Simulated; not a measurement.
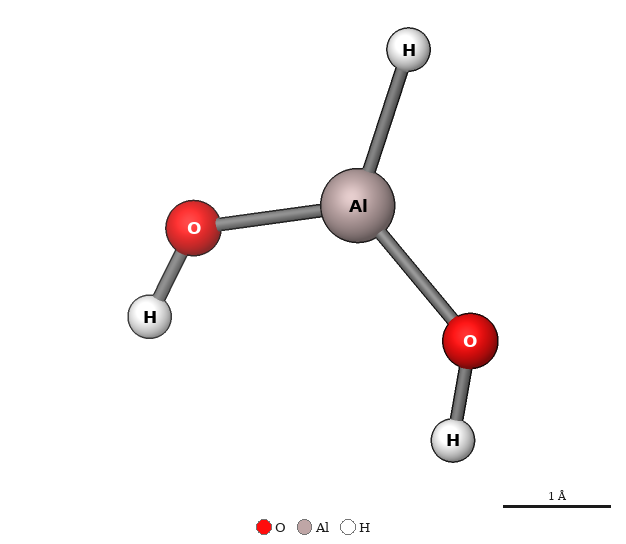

Figure made from data computed with an electronic-structure code.

Ball-and-stick drawing of a structure.

Describe the molecule.

Formula AlH₃O₂. SMILES: `[OH][AlH][OH]`. The point group is C2v. All atoms lie on one plane. Coordination: 2 O bent; 1 Al trigonal planar.

Cost: the PBE0-D4/def2-TZVP relaxation behind this (6 atoms in its input) took 2.6 s of wall time on 4 threads of Intel Xeon 6975P-C. The host was shared, and the program was a development build.
